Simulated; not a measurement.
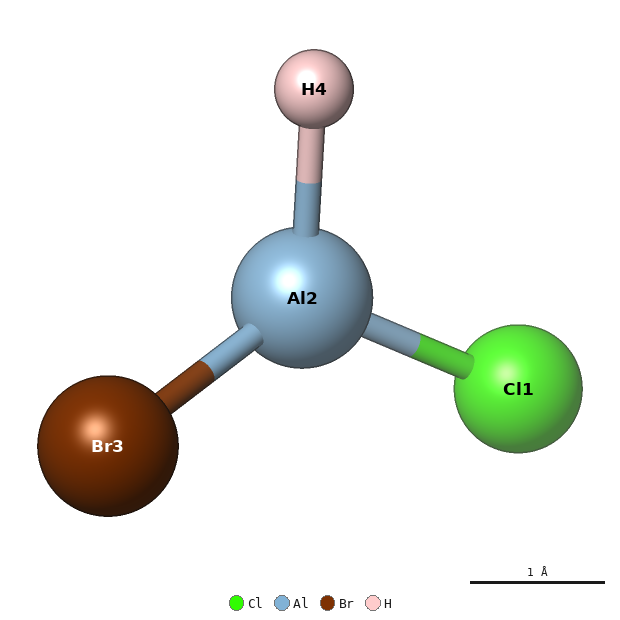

Simulated data, not a measurement (program: the program).

Orthographic view. Distant atoms are faded towards the background colour. Geometry: atoms displaced at random (about 0.1 Å) from a stationary point of GFN2-xTB.

Give the geometry as a Z-matrix, atoms in numerical order, with these reference atoms: 2 to 1; 3 to 2, 1; 4 to 2, 1, 3.

```
Cl 
Al   1   1.993
Br   2   2.111   1   127.7
H    2   1.681   1   116.4   3   151.7
```

Timing: the CCSD(T)/def2-TZVPP run behind this (4 atoms in its input) took 70 s on 4 threads (processor not recorded). The program was a development build.
